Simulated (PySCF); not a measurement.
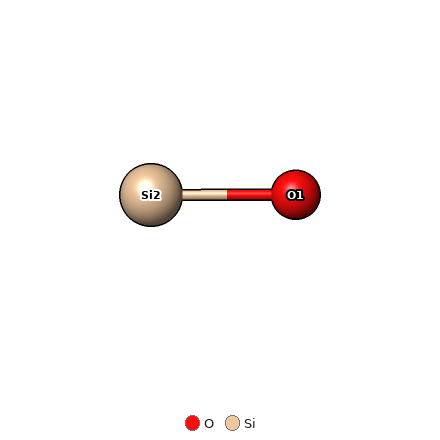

SiO. Vertical core-electron binding energies by ΔSCF (TPSS, pcX-2 on the ionised atom, pcseg-1 elsewhere, spin-free X2C; PySCF 2.14.0, at a PBE0-D3(BJ)/def2-SVP geometry (no frequency check)), gas phase, against the vacuum level. One atom of each kind was ionised; within a panel, areas follow the number of like atoms and 2j + 1 (2p levels are split by first-order spin-orbit coupling, an approximation), each panel is scaled alone, Gaussians of 1.0 eV full width. Only the regions named are shown. Lines closer than the width merge in the curve.

### Predict the Si 2p and Si 1s photoelectron lines.

| level | atoms | binding energy (eV) |
| --- | --- | --- |
| Si 2p1/2 | Si2 | 109.0 |
| Si 2p3/2 | Si2 | 108.3 |
| Si 1s | Si2 | 1847.8 |

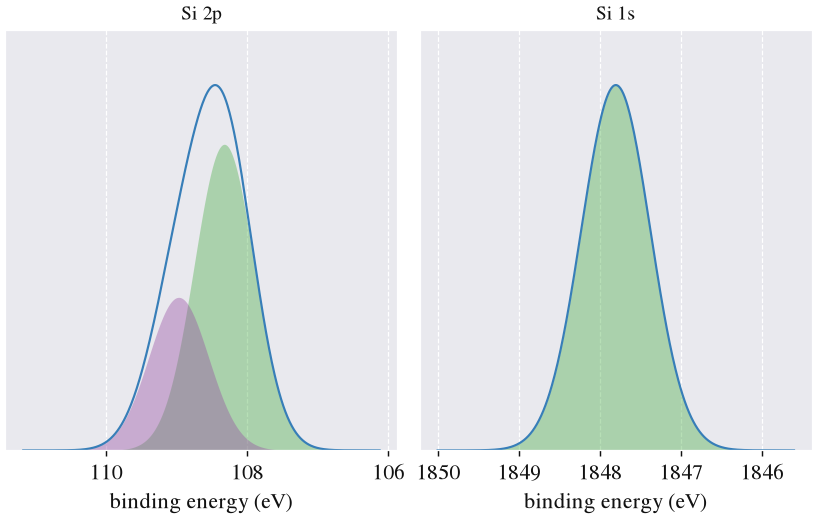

Time and hardware: the PySCF run behind this (2 atoms in its input) took 3.5 s (wall time) on one thread of Arm Neoverse N1, with a peak memory of 0.28 GiB. The host was shared, so the time is rough.
